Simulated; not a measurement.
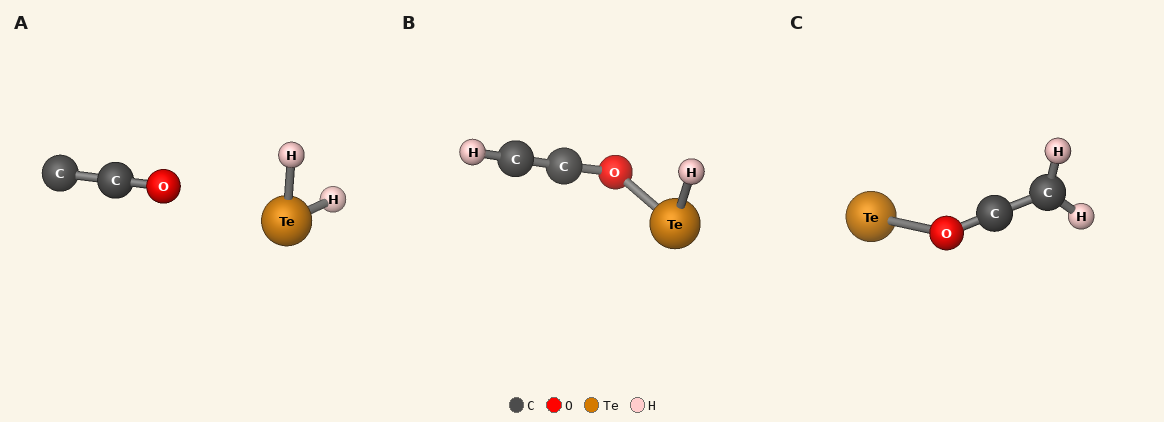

3 stationary structures of one formula. Geometries: PBE0-D4/def2-TZVP. Electronic energies: B3LYP-D4/def2-TZVPP, without zero-point energy. No frequency run is at hand to confirm each as a minimum.

Which structure is the most stable?

C is lowest (Cs); B lies 0.425 eV above it (C1), A lies 3.600 eV above it.

Run times: 3 timed runs behind this (B3LYP-D4/def2-TZVPP; inputs of 6 atoms) took 2.6 to 9 s of wall time each, on 2 threads of Intel Xeon Platinum 8259CL. The hosts were shared with other jobs. The program was a development build.
